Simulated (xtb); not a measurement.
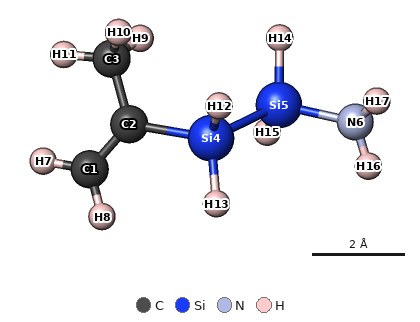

Figure 1. The structure (ball-and-stick view, seen at a tilt; atoms are numbered from 1 in the order of the input). Bond lengths as drawn: C–C 1.33 to 1.50 Å, C–H 1.08 to 1.09 Å, C–Si 1.89 Å, H–N 1.01 Å, H–Si 1.47 to 1.48 Å, N–Si 1.73 Å and Si–Si 2.32 Å.

**Frequency calculation, with input and output: C₃H₁₁NSi₂ (part 1 of 2)**

C₃H₁₁NSi₂, computed with GFN2-xTB (xtb 6.7.1).

The geometry was optimised with GFN2-xTB.

Log
```
* xtb version 6.7.1
   ID    Z sym.   atoms
    1    6 c      1-3
    2   14 si     4, 5
    3    7 n      6
    4    1 h      7-17

           -------------------------------------------------
          |                Calculation Setup                |
           -------------------------------------------------

          program call               : xtb coord --hess --gfn 2 -I input.inp
          coordinate file            : coord
          omp threads                :                     1

           -------------------------------------------------
          |                 G F N 2 - x T B                 |
           -------------------------------------------------

      * Hamiltonian:
        H0-scaling (s, p, d)           1.850000    2.230000    2.230000
        zeta-weighting                 0.500000
      * Dispersion:
        s8                             2.700000
        a1                             0.520000
        a2                             5.000000
        s9                             5.000000
      * Repulsion:
        kExp                           1.500000    1.000000
        rExp                           1.000000
      * Coulomb:
        alpha                          2.000000
        third order                    shell-resolved
        anisotropic                    true
        a3                             3.000000
        a5                             4.000000
        cn-shift                       1.200000
        cn-exp                         4.000000
        max-rad                        5.000000

          ...................................................
          :                      SETUP                      :
          :.................................................:
          :  # basis functions                  47          :
          :  # atomic orbitals                  45          :
          :  # shells                           25          :
          :  # electrons                        36          :
          :  max. iterations                   250          :
          :  Hamiltonian                  GFN2-xTB          :
          :  restarted?                      false          :
          :  GBSA solvation                  false          :
          :  PC potential                    false          :
          :  electronic temp.          300.0000000     K    :
          :  accuracy                    1.0000000          :
          :  -> integral cutoff          0.2500000E+02      :
          :  -> integral neglect         0.1000000E-07      :
          :  -> SCF convergence          0.1000000E-05 Eh   :
          :  -> wf. convergence          0.1000000E-03 e    :
          :  Broyden damping             0.4000000          :
          :  net charge                          0          :
          :  unpaired electrons                  0          :
          ...................................................

 iter      E             dE          RMSdq      gap      omega  full diag
   1    -18.5678468 -0.185678E+02  0.457E+00    3.44       0.0  T
   2    -18.6345099 -0.666631E-01  0.241E+00    3.70       1.0  T
   3    -18.6353549 -0.844943E-03  0.149E+00    3.60       1.0  T
   4    -18.6367653 -0.141045E-02  0.850E-01    3.73       1.0  T
   5    -18.6371649 -0.399612E-03  0.468E-01    3.71       1.0  T
   6    -18.6387879 -0.162300E-02  0.278E-01    3.71       1.0  T
   7    -18.6389128 -0.124828E-03  0.961E-02    3.72       1.0  T
   8    -18.6389177 -0.490974E-05  0.414E-02    3.72       1.0  T
   9    -18.6389198 -0.207459E-05  0.142E-02    3.72       1.7  T
  10    -18.6389201 -0.306912E-06  0.450E-03    3.72       5.4  T
  11    -18.6389201 -0.405515E-07  0.179E-03    3.72      13.6  T
  12    -18.6389201 -0.433955E-08  0.895E-04    3.72      27.1  T
  13    -18.6389201 -0.643201E-09  0.295E-04    3.72      82.2  T

   *** convergence criteria satisfied after 13 iterations ***

         #    Occupation            Energy/Eh            Energy/eV
      -------------------------------------------------------------
         1        2.0000           -0.7547296             -20.5372
       ...           ...                  ...                  ...
        12        2.0000           -0.4348120             -11.8318
        13        2.0000           -0.4213893             -11.4666
        14        2.0000           -0.4140545             -11.2670
        15        2.0000           -0.4024162             -10.9503
        16        2.0000           -0.3928222             -10.6892
        17        2.0000           -0.3858884             -10.5006
        18        2.0000           -0.3503181              -9.5326 (HOMO)
        19                         -0.2134980              -5.8096 (LUMO)
        20                         -0.1939939              -5.2788
        21                         -0.1891823              -5.1479
        22                         -0.1513182              -4.1176
        23                         -0.1481181              -4.0305
       ...                                ...                  ...
        45                          0.7928443              21.5744
      -------------------------------------------------------------
                  HL-Gap            0.1368201 Eh            3.7231 eV
             Fermi-level           -0.2819080 Eh           -7.6711 eV

 SCC (total)                   0 d,  0 h,  0 min,  0.006 sec
 SCC setup                      ...        0 min,  0.000 sec (  1.009%)
 Dispersion                     ...        0 min,  0.000 sec (  0.836%)
 classical contributions        ...        0 min,  0.000 sec (  0.290%)
 integral evaluation            ...        0 min,  0.001 sec ( 13.547%)
 iterations                     ...        0 min,  0.003 sec ( 54.500%)
 molecular gradient             ...        0 min,  0.002 sec ( 28.825%)
 printout                       ...        0 min,  0.000 sec (  0.870%)

         :::::::::::::::::::::::::::::::::::::::::::::::::::::
         ::                     SUMMARY                     ::
         :::::::::::::::::::::::::::::::::::::::::::::::::::::
         :: total energy             -18.376136036442 Eh    ::
         :: gradient norm              0.000025296953 Eh/a0 ::
         :: HOMO-LUMO gap              3.723064206388 eV    ::
         ::.................................................::
         :: SCC energy               -18.638881123321 Eh    ::
         :: -> isotropic ES            0.033490279603 Eh    ::
         :: -> anisotropic ES          0.006126148525 Eh    ::
         :: -> anisotropic XC          0.011367132094 Eh    ::
         :: -> dispersion             -0.011979026693 Eh    ::
         :: repulsion energy           0.262745086879 Eh    ::
         :: add. restraining           0.000000000000 Eh    ::
         :: total charge               0.000000000000 e     ::
         :::::::::::::::::::::::::::::::::::::::::::::::::::::

           -------------------------------------------------
          |                Numerical Hessian                |
           -------------------------------------------------
step length          :   0.00500
SCC accuracy         : 100.00000
Hessian scale factor :   1.00000
frozen atoms in %    :   0.00000    0
RMS gradient         :   0.00003
estimated CPU  time      0.01 min

writing file <hessian>.

 projected vibrational frequencies (cm⁻¹)
eigval :       -0.00    -0.00     0.00     0.00     0.00     0.00
eigval :       14.99    36.51    82.15   141.12   162.30   171.89
eigval :      248.59   348.51   359.48   381.48   455.63   456.23
eigval :      545.93   587.22   621.62   639.47   667.60   694.86
eigval :      741.10   776.93   821.06   828.78   881.52   905.05
eigval :      965.39  1006.70  1039.66  1217.25  1402.49  1426.31
eigval :     1485.76  1491.92  1542.89  1684.83  2138.35  2168.52
eigval :     2199.28  2212.00  2990.25  3005.43  3012.90  3054.24
eigval :     3103.06  3473.39  3504.79
           -------------------------------------------------
          |                Property Printout                |
           -------------------------------------------------

    * Orbital Energies and Occupations

         #    Occupation            Energy/Eh            Energy/eV
      -------------------------------------------------------------
         1        2.0000           -0.7547285             -20.5372
       ...           ...                  ...                  ...
         6        2.0000           -0.5191664             -14.1272
         7        2.0000           -0.5107559             -13.8984
         8        2.0000           -0.4836534             -13.1609
         9        2.0000           -0.4794801             -13.0473
        10        2.0000           -0.4709655             -12.8156
        11        2.0000           -0.4473778             -12.1738
        12        2.0000           -0.4348124             -11.8318
        13        2.0000           -0.4213893             -11.4666
        14        2.0000           -0.4140541             -11.2670
        15        2.0000           -0.4024156             -10.9503
        16        2.0000           -0.3928226             -10.6892
        17        2.0000           -0.3858889             -10.5006
        18        2.0000           -0.3503175              -9.5326 (HOMO)
        19                         -0.2134983              -5.8096 (LUMO)
        20                         -0.1939929              -5.2788
        21                         -0.1891815              -5.1479
        22                         -0.1513176              -4.1176
        23                         -0.1481169              -4.0305
        24                         -0.1215483              -3.3075
        25                         -0.1027595              -2.7962
        26                         -0.0519238              -1.4129
        27                         -0.0429618              -1.1690
        28                          0.0000427               0.0012
        29                          0.0355374               0.9670
       ...                                ...                  ...
        45                          0.7928450              21.5744
      -------------------------------------------------------------
                  HL-Gap            0.1368192 Eh            3.7230 eV
             Fermi-level           -0.2819079 Eh           -7.6711 eV

     #   Z          covCN         q      C6AA      α(0)
     1   6 c        2.860    -0.096    30.398     9.037
     2   6 c        2.834    -0.103    30.590     9.064
     3   6 c        3.770    -0.104    22.515     6.762
     4  14 si       3.679     0.369   100.594    19.216
     5  14 si       3.595     0.398   100.745    19.283
     6   7 n        2.541    -0.426    31.142     8.288
     7   1 h        0.926     0.022     2.702     2.571
     8   1 h        0.926     0.017     2.772     2.604
     9   1 h        0.924     0.027     2.624     2.533
    10   1 h        0.925     0.032     2.553     2.499
    11   1 h        0.925     0.035     2.515     2.480
    12   1 h        0.914    -0.112     5.997     3.830
    13   1 h        0.915    -0.117     6.214     3.899
    14   1 h        0.917    -0.114     6.065     3.852
    15   1 h        0.917    -0.111     5.976     3.823
    16   1 h        0.861     0.141     1.467     1.897
    17   1 h        0.861     0.141     1.464     1.895

 Mol. C6AA /au·bohr⁶  :       3772.285981
 Mol. C8AA /au·bohr⁸  :     121894.441008
 Mol. α(0) /au        :        103.532321

Wiberg/Mayer (AO) data.
largest (>0.10) Wiberg bond orders for each atom

 ---------------------------------------------------------------------------
     #   Z sym  total        # sym  WBO       # sym  WBO       # sym  WBO
 ---------------------------------------------------------------------------
     1   6 c    3.990 --     2 c    1.950     8 h    0.981     7 h    0.971
     2   6 c    3.961 --     1 c    1.950     3 c    1.041     4 si   0.885
     3   6 c    3.997 --     2 c    1.041    11 h    0.982    10 h    0.977
                             9 h    0.976
     4  14 si   3.616 --    12 h    0.890    13 h    0.890     2 c    0.885
                             5 si   0.812
     5  14 si   3.832 --     6 n    1.132    14 h    0.887    15 h    0.887
                             4 si   0.812
     6   7 n    3.165 --     5 si   1.132    16 h    0.973    17 h    0.973
     7   1 h    0.998 --     1 c    0.971
     8   1 h    1.000 --     1 c    0.981
     9   1 h    0.999 --     3 c    0.976
    10   1 h    0.999 --     3 c    0.977
    11   1 h    0.999 --     3 c    0.982
    12   1 h    0.988 --     4 si   0.890
    13   1 h    0.986 --     4 si   0.890
    14   1 h    0.987 --     5 si   0.887
    15   1 h    0.988 --     5 si   0.887
    16   1 h    0.980 --     6 n    0.973
    17   1 h    0.980 --     6 n    0.973
 ---------------------------------------------------------------------------

Topologies differ in total number of bonds
Writing topology from bond orders to xtbtopo.mol
```

Time and hardware: the xtb run behind this (17 atoms in its input) took 0.37 s of wall time on one thread of AMD EPYC 9R45 (Zen 5). Launch command: `xtb coord --hess --gfn 2 -I input.inp | tee xtb.out`. The host was shared, so the time is rough.
